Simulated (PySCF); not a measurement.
```xyz
17

C    -1.0325    2.2246   -0.6549
C    -0.6893    1.0527   -0.1320
C    -1.6514   -0.0177    0.3103
B    -1.1881   -1.4536   -0.2228
Cl   -1.2057   -2.8348    0.7991
Cl   -0.8537   -1.6740   -1.9016
C     0.7514    0.7217    0.0086
O     1.6731    1.4679   -0.1922
O     0.9120   -0.5624    0.3894
C     2.2437   -1.0491    0.4771
H    -2.0603    2.5063   -0.8039
H    -0.2738    2.9306   -0.9478
H    -1.6947   -0.0161    1.4026
H    -2.6495    0.2433   -0.0481
H     2.1734   -2.0520    0.8909
H     2.7038   -1.0733   -0.5128
H     2.8347   -0.4022    1.1282
```

Geometry: GFN2-xTB.

Method: PBE0/pcSseg-1, SCF density, gas phase, non-relativistic in PySCF 2.14.0.

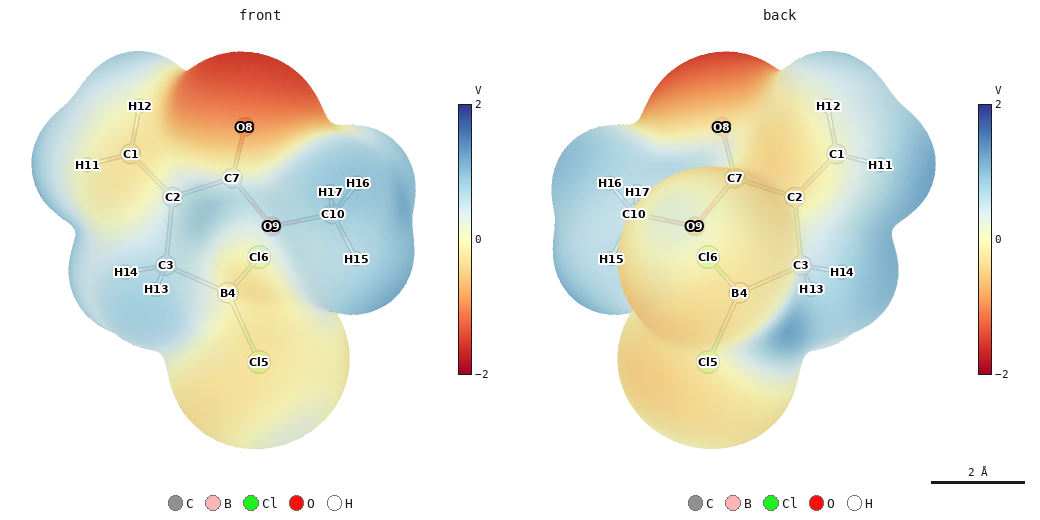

C5H7BCl2O2 (SMILES C=C(CB(Cl)Cl)C(=O)OC). The electrostatic potential painted on the density surface at 0.002 e/bohr³, seen from the front and from behind; the colour scale runs from red (negative) to blue (positive).

Which sites attract a positive test charge, and which a negative one?

A positive charge is drawn to the negative regions and a negative charge to the positive ones. The most negative region (about −1.5 V, or −35 kcal/mol for a unit charge) lies over O8, the most positive (about +1.2 V, or +28 kcal/mol for a unit charge) over B4, C10 and H11. Cl5 shows a σ-hole: about +0.3 V at the tip opposite its bond, against about −0.2 V on its flanks. Cl6 shows a σ-hole: about +0.2 V at the tip opposite its bond, against about −0.3 V on its flanks. O8 is a likely acceptor of a hydrogen bond.

The PBE0/pcSseg-1 NMR shielding run behind this (17 atoms in its input) took 61 s of wall time on one thread of Arm Neoverse V1, with a peak memory of 1 GiB. The host was shared with other jobs.
